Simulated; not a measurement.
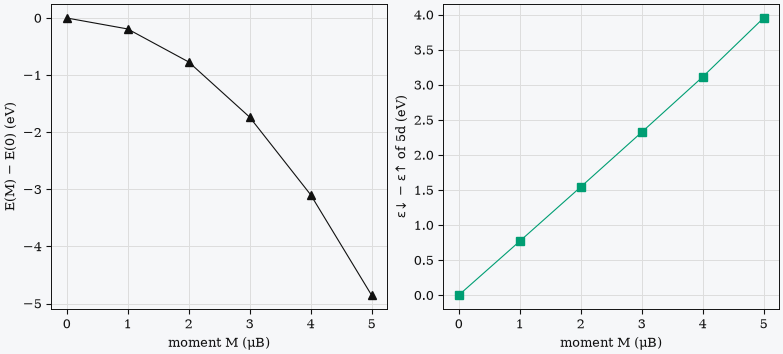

For Os³⁺ in [Xe] 4f14 5d5, the spin moment of the 5d shell is fixed at a series of values. Level of theory: scalar-relativistic Kohn-Sham, PBE, spin-polarised, spherical densities, finite nucleus. Computed with the in-house radial solver. The plot shows the energy and the exchange splitting.

Describe both curves.

The energy falls with the moment, to −4.85 eV at M = 5 μB, the largest moment run, in line with Hund's first rule (at fractional spins the functional's fractional-spin error adds to the fall). A fit E = −I M²/4 gives an exchange integral I of about 0.78 eV, and the exchange splitting grows nearly in proportion to M, to 3.95 eV (0.79 eV per μB).

Run times: 6 timed runs behind this took 0.27 s of wall time each, on one thread (processor not recorded).
